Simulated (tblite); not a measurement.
# Energy and gradient calculation, with input and output: BSiNH6O

- system: BSiNH6O
- method: GFN2-xTB, R-SCC (tblite 0.8.0)

The geometry comes from this level: GFN2-xTB.

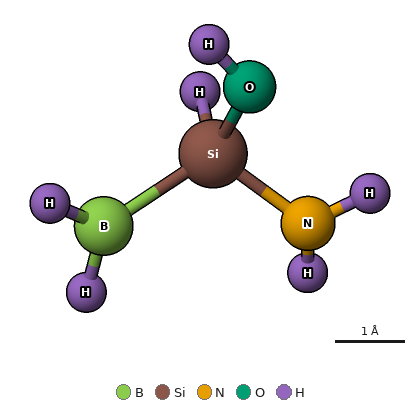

Fig. 1: The structure (ball-and-stick view, seen at a tilt). Bond lengths as drawn: B–H 1.17 Å, B–Si 1.95 Å, H–N 1.01 Å, H–O 0.95 Å, H–Si 1.49 Å, N–Si 1.73 Å and O–Si 1.64 Å.

## Input file (xtb_job.py)
```python
import json
import numpy as np
from ase import Atom, Atoms
from tblite.ase import TBLite
from ase.units import kJ, mol as mol_
from ase.units import Debye

molecule = Atoms([
    Atom("B", (-1.552000, 0.710100, -0.082680)),
    Atom("Si", (0.219260, -0.074360, -0.343840)),
    Atom("N", (0.606890, -1.164620, 0.940790)),
    Atom("O", (1.494880, 0.953560, -0.201590)),
    Atom("H", (-2.475100, 0.054500, 0.207790)),
    Atom("H", (-1.762150, 1.847530, -0.264820)),
    Atom("H", (0.373740, -0.691870, -1.694610)),
    Atom("H", (1.570260, -1.440470, 1.043300)),
    Atom("H", (0.001860, -1.950710, 1.106470)),
    Atom("H", (1.522350, 1.756330, -0.710800)),
])
start = molecule.get_positions()

molecule.calc = TBLite(method="GFN2-xTB", charge=0, accuracy=0.1)
print(f"Potential energy: {molecule.get_potential_energy() / (kJ / mol_):.6f} kJ/mol")
print(f"Dipole: {np.linalg.norm(molecule.get_dipole_moment()) / Debye:.4f} D")
print("Charges:", np.round(molecule.get_charges(), 4))
print("Forces (eV/angstrom):")
for a, F in zip(molecule, molecule.get_forces()):
    print(f"{a.symbol:<2} {F[0]:11.6f} {F[1]:11.6f} {F[2]:11.6f}")
json.dump(dict(energy=molecule.get_potential_energy(), forces=molecule.get_forces().tolist(), dipole=molecule.get_dipole_moment().tolist(), charges=molecule.get_charges().tolist(),
               symbols=molecule.get_chemical_symbols(), start=start.tolist(), final=molecule.positions.tolist()), open("results.json", "w"))
```

Machine: 1 thread of Intel Xeon @ 2.50GHz (Skylake/Cascade Lake), 189 GiB of memory available, shared host.

Command:
```bash
python xtb_job.py
```

## Log
```
------------------------------------------------------------
  cycle        total energy    energy error   density error
------------------------------------------------------------
      1     -12.80056589205  -1.2923915E+01   4.2524328E-01
      2     -13.01812203507  -2.1755614E-01   2.1666524E-01
      3     -13.02410697613  -5.9849411E-03   1.2303244E-01
      4     -13.03166477213  -7.5577960E-03   3.6387925E-02
      5     -13.03773717705  -6.0724049E-03   2.7524023E-02
      6     -13.03958110103  -1.8439240E-03   8.3481512E-03
      7     -13.03957134160   9.7594300E-06   2.5547925E-03
      8     -13.03959711377  -2.5772172E-05   9.5673797E-04
      9     -13.03959724679  -1.3301804E-07   1.5194202E-04
     10     -13.03959720369   4.3102762E-08   2.2744481E-04
     11     -13.03959727808  -7.4388197E-08   4.7547663E-05
     12     -13.03959728267  -4.5964796E-09   2.2819609E-05
     13     -13.03959728476  -2.0831497E-09   7.2398017E-06
     14     -13.03959728486  -1.0018120E-10   2.0421179E-06
     15     -13.03959728487  -1.0379253E-11   4.3796538E-07
------------------------------------------------------------

 total:                                   0.010 sec
Potential energy: -34235.457961 kJ/mol
Dipole: 1.0955 D
Charges: [ 0.1737  0.4797 -0.4101 -0.4957 -0.102  -0.1037 -0.12    0.1552  0.1373
  0.2856]
Forces (eV/angstrom):
B    -0.001010    0.007050   -0.006240
Si   -0.005477    0.001556    0.001913
N    -0.005800    0.003608   -0.004420
O     0.013840   -0.009186    0.005084
H    -0.000349   -0.000154    0.003547
H     0.001489   -0.006646    0.000509
H    -0.000443   -0.000276   -0.000289
H     0.004787    0.000175    0.002730
H     0.000723   -0.003111   -0.000067
H    -0.007760    0.006984   -0.002765
```

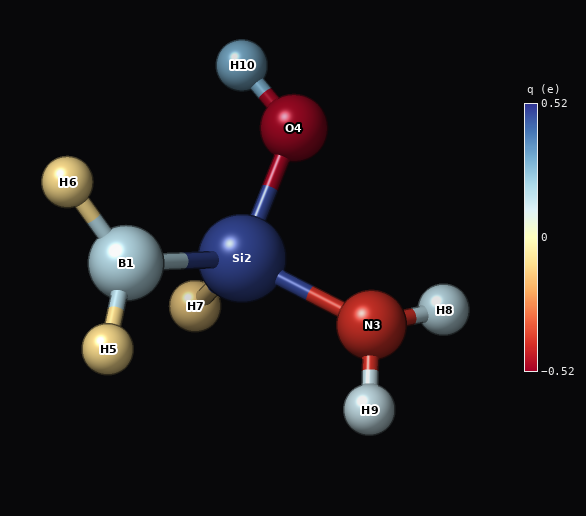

Fig. 2: Mulliken charges, as the colour of each atom (ball-and-stick view, seen at a tilt; atoms are numbered from 1 in the order of the input). By element: B +0.17, Si +0.48, N −0.41, O −0.50 and H −0.12 to +0.29 e.

## Summary

| quantity | value |
| --- | --- |
| outcome | converged |
| total energy | −13.039597 hartree |
| largest force | 0.017 eV/Å |
| dipole moment | 1.10 D |
| wall time | 0.55 s |
| peak memory | 0.068 GiB |
